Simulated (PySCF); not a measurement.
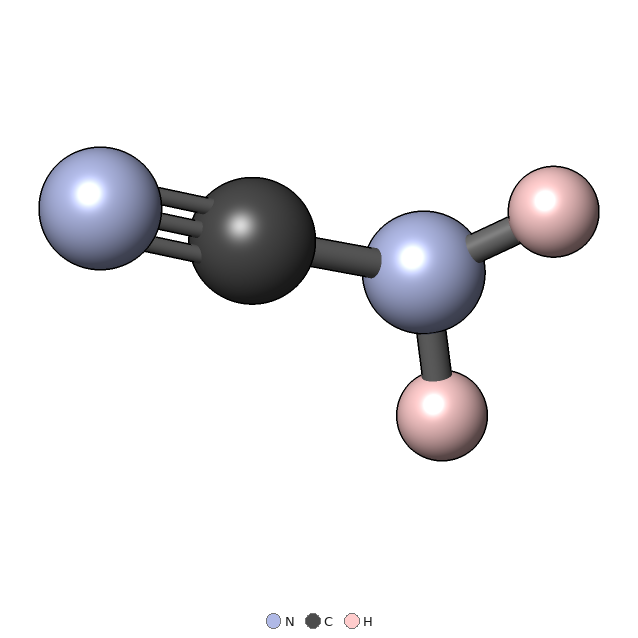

Source: calculation with PySCF.

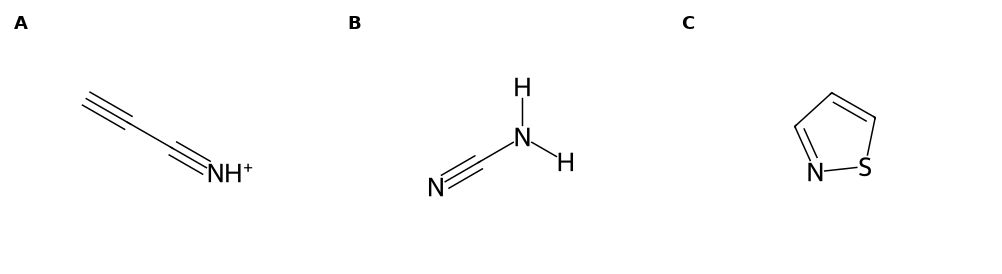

> Which structural formula matches the 3D model?

B, `N#CN`.

Cost: 3 timed runs behind this (inputs of 5 to 8 atoms) took 3.5 to 16 s of wall time each, on one thread (processor not recorded).
